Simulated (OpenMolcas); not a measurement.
# HF/ANO-RCC-VTZP (DKH2, RICD fitting) run of H4NSb (SMILES [NH2][SbH2])

Aim: the vertical ionisation energy of H4NSb at HF/ANO-RCC-VTZP (DKH2, RICD fitting), from 2 runs. 

Program for the calculation: OpenMolcas 26.06.

### 1 The system as given

H4NSb has 6 atoms, charge 0, and is taken as a singlet. As SMILES, `[NH2][SbH2]`. Geometry: a GFN2-xTB relaxation, a rough one for these elements and not checked as a minimum.

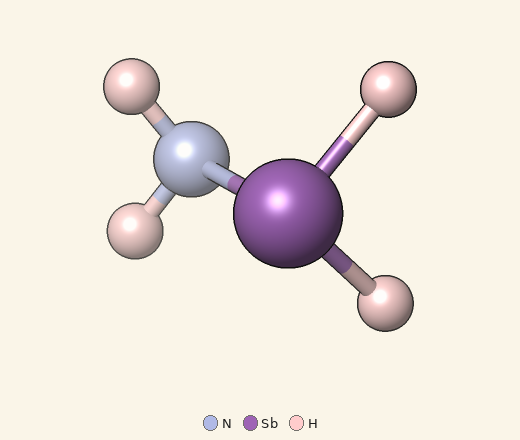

Viewed from a chosen angle; nitrogen light blue, antimony purple, hydrogen pink.

### 2 The energy at HF/ANO-RCC-VTZP (DKH2, RICD fitting)

geom.xyz

```xyz
6

N     -0.217220    -0.902860     0.041430
Sb     0.737770     0.898520     0.033060
H      0.125570    -1.483960    -0.715420
H     -0.002470    -1.411870     0.891550
H     -0.187150     1.370540    -1.302940
H     -0.456510     1.529650     1.052310
```

run.inp

```
* H4NSb Hartree-Fock

&GATEWAY
 COORD=geom.xyz
 BASIS=ANO-RCC-VTZP
 GROUP=Full
 RICD

&SEWARD
 RELATIVISTIC=R02O02
 EXPERT

&SCF
 PRORBITALS=0
```

Launch:

```
$ export MOLCAS_MEM=1860
$ pymolcas run.inp > run.log
```

The program printed:

```text
--- Start Module: gateway ---

                                              &GATEWAY

                       available to each process: 1.9 GB of memory, 1 thread

++    Symmetry information:
      ---------------------

                    Character Table for C1

                             E
                    a        1  x, y, xy, Rz, z, xz, Ry, yz, Rx, I
--

++    Basis set information:
      ----------------------

      Basis set label: N.ANO-RCC...4S3P2D1F.

      Electronic valence basis set:
      ------------------
      Associated Effective Charge   7.000000 au
      Associated Actual Charge      7.000000 au
      Nuclear Model: Point charge

      Shell  nPrim  nBasis  Cartesian Spherical Contaminant
         s      14       4        X
         p       9       3        X
         d       4       2                 X
         f       3       1                 X

      Basis set label: SB.ANO-RCC...7S6P4D2F1G.

      Electronic valence basis set:
      ------------------
      Associated Effective Charge  51.000000 au
      Associated Actual Charge     51.000000 au
      Nuclear Model: Point charge

[... 79 lines left out ...]
 ###    WARNING:  EXPERT option is ON!                                       ###
[... 55 lines left out ...]
      Nuclear repulsion energy =  156.85509556
[... 43 lines left out ...]
++ Convergence information
                                   SCF        iterations: Energy and convergence statistics
[... 18 lines left out ...]
       Convergence after  11 Iterations
[... 3 lines left out ...]
 *                                             SCF/KS-DFT Program, Final results                                             *
 *                                                       Final Results                                                       *
[... 76 lines left out ...]
++    Molecular properties:
      ---------------------

      Charge (e):
                      =   -0.0000
      Dipole Moment (debye):
      Origin of the operator (angstrom)=    0.6163    0.6909    0.0324
                   X=  1.4409E+00               Y= -4.4726E-01               Z=  1.4457E-01           Total=  1.5156E+00
      Quadrupole Moment (debye*angstrom):
      Origin of the operator (angstrom)=    0.6163    0.6909    0.0324
                  XX= -4.0372E+01              XY= -1.9845E+00              XZ= -5.3124E-01              YY= -3.2429E+01
                  YZ= -2.2450E-01              ZZ= -3.3447E+01
      In traceless form (debye*angstrom)
                  XX= -7.4345E+00              XY= -2.9768E+00              XZ= -7.9686E-01              YY=  4.4805E+00
                  YZ= -3.3676E-01              ZZ=  2.9540E+00
--

--- Stop Module: scf /rc=_RC_ALL_IS_WELL_ ---
--- Module scf spent 8 seconds ---

.##################.
.# Happy landing! #.
.##################.

    Timing: Wall=33.46 User=31.01 System=1.57
```

Run time: 34 s. Hardware: 1 thread of Intel Xeon Platinum 8488C (Sapphire Rapids), shared host; peak memory 0.37 GiB.

### 3 The doublet cation at the same level

geom.xyz is that of step 2.

run.input

```
>>> EXPORT MOLCAS_PRINT=2
&GATEWAY
Coord
geom.xyz
Basis
ANO-RCC-VTZP
Group
Full
RICD
&SEWARD
Relativistic
R02O02
Expert
&SCF
UHF
Charge
1
Spin
2
PrOrbitals
0
```

Launch:

```
$ export MOLCAS_MEM=1860
$ pymolcas run.input > run.log
```

The program printed, cut to the lines that bear on the results:

```text
--- Start Module: gateway ---
[...]
 ###    WARNING:  EXPERT option is ON!                                       ###
[... 55 lines left out ...]
      Nuclear repulsion energy =  156.85509556
[...]
       Convergence after  24 Iterations
[...]
      Dipole Moment (debye):
      Origin of the operator (angstrom)=    0.6163    0.6909    0.0324
                   X= -6.0930E-01               Y= -3.5019E+00               Z=  1.1772E-01           Total=  3.5565E+00
      Center of Charge (angstrom)
[...]
--- Stop Module: scf /rc=_RC_ALL_IS_WELL_ ---
[...]
```

Wall time 60 s (1 thread of Intel Xeon Platinum 8488C (Sapphire Rapids), shared host); peak memory 0.37 GiB.

### 4 Results

At HF/ANO-RCC-VTZP (DKH2, RICD fitting):

| quantity | value |
| --- | --- |
| singlet H4NSb: total energy | -6533.29215 Eh |
| singlet H4NSb: HOMO energy | -9.15 eV |
| singlet H4NSb: LUMO energy | 1.23 eV |
| singlet H4NSb: HOMO–LUMO gap | 10.38 eV |
| doublet cation: total energy | -6533.00503 Eh |
| doublet cation: HOMO energy (highest over α and β) | -16.28 eV |
| doublet cation: LUMO energy (lowest over α and β) | -6.31 eV |
| doublet cation: ⟨S²⟩ | 0.815 |
| vertical ionisation energy (to the doublet cation) | 7.813 eV |

The vertical ionisation energy comes to 7.81 eV (754 kJ/mol). −ε(HOMO) before ionisation, 9.15 eV, is 1.34 eV above this ionisation energy.
